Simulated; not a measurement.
# CH₂NSn (SMILES [CH]1=[Sn][NH]1) (doublet): what the fields show

```xyz
5

C    -2.2938   -0.8841    1.8181
N    -1.1610   -1.1309    1.2786
Sn   -3.0858   -2.0134    0.0821
H    -2.4198   -0.3138    2.7591
H    -0.2847   -0.8032    1.7030
```

Geometry: B3LYP-D3(BJ)/def2-SVP; core potentials replace the inner electrons of Sn.

Theory: isolated molecule in a Gaussian basis; Kohn-Sham density functional theory, functional PBE0.

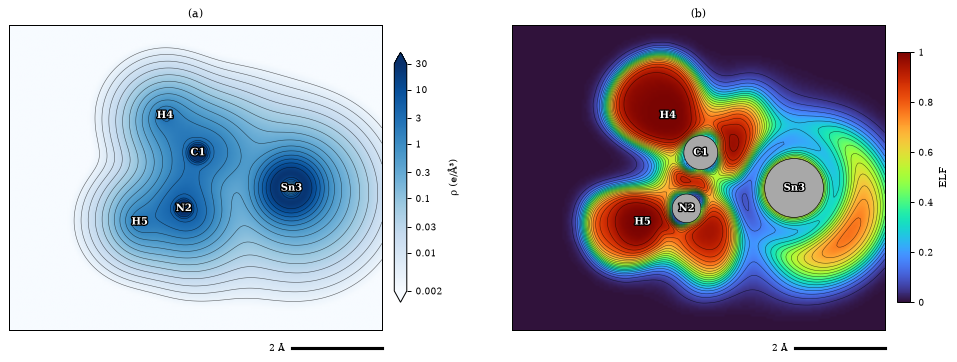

Figure 1. (a) electron density; (b) electron localisation function on the molecular plane. Grey discs cover the atomic cores in the ELF map.

> What does the map show?

Atoms in the plane: C, N, Sn and H.
C–N (1.28 Å): the density is about 2.8 e/Å³ at the midpoint; the ELF peaks at about 0.90 between the atoms; a covalent bond.
C–Sn (2.22 Å): ρ at the midpoint is about 0.55 e/Å³; the ELF peaks at about 0.85 in the valence shell of C, 0.7 Å from its nucleus, and drops to about 0.15 between the two atoms.
Sn–N (2.43 Å): ρ at the midpoint is about 0.31 e/Å³; the ELF is about 0.10 at the midpoint.
N–H (1.03 Å): ρ is about 2.8 e/Å³ halfway; the ELF climbs to about 1 towards the hydrogen, as it does in any bond to H; an ordinary covalent bond to hydrogen.
C–H (1.11 Å): the density is about 2 e/Å³ at the midpoint; the ELF climbs to about 1 towards the hydrogen; a covalent bond by its length.

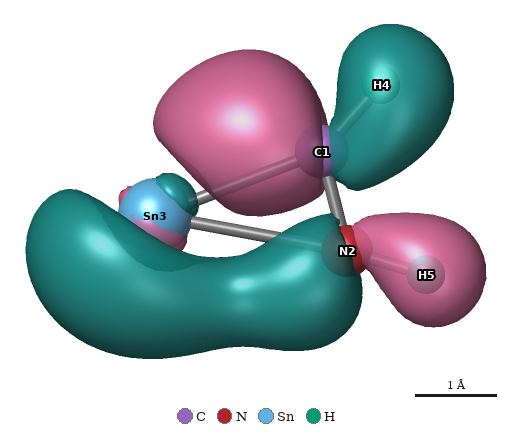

Figure 2. The HOMO−1 (α) at ±0.1 Å⁻³ᐟ² (teal and pink are the two phases), seen at a tilt.

> Where does this orbital lie, and at what energy?

Its weight (Hirshfeld) is mainly on Sn3 (about 35 %), C1 (about 35 %), N2 (about 15 %) and H4 (about 10 %); it is symmetric in the molecular plane (an in-plane orbital: σ, lone-pair or in-plane π type). Its energy is −6.77 eV.

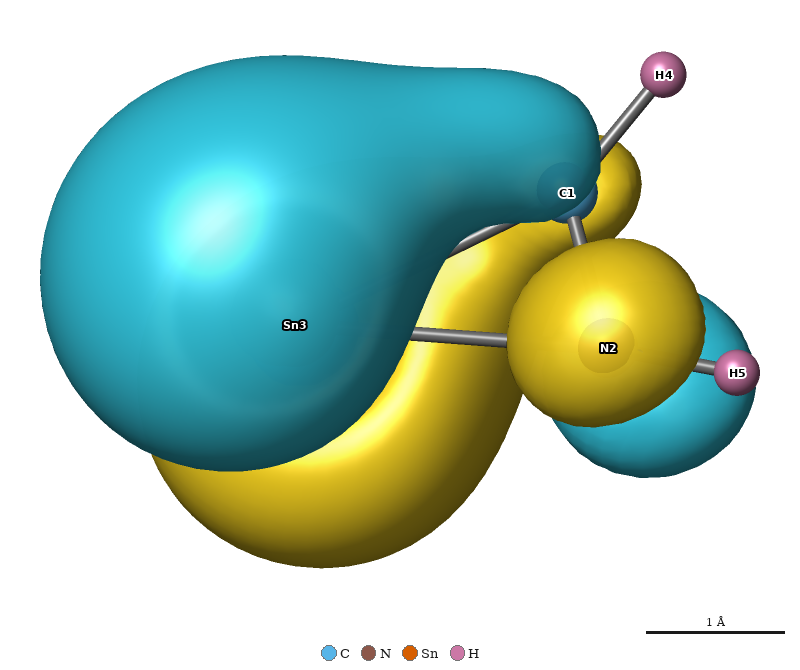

Figure 3. The LUMO (β) at ±0.1 Å⁻³ᐟ² (yellow and cyan are the two phases), seen at a tilt.

> Describe this orbital and give its energy.

By Hirshfeld shares it lies mainly on Sn3 (about 75 %), N2 (about 10 %) and C1 (about 10 %); it changes sign across the molecular plane (π type); π-antibonding (a node) across C1–N2. Its energy is −1.60 eV.

Run time: the run behind this (5 atoms in its input) took 11 s on one thread of Intel Xeon Platinum 8259CL (Skylake/Cascade Lake). Command: `dft run input.yaml --threads 1 --pin off --max-ram 2610MiB --events-out events.jsonl --progress --plain --runs-dir runs`. The host was shared, and the program was a development build.
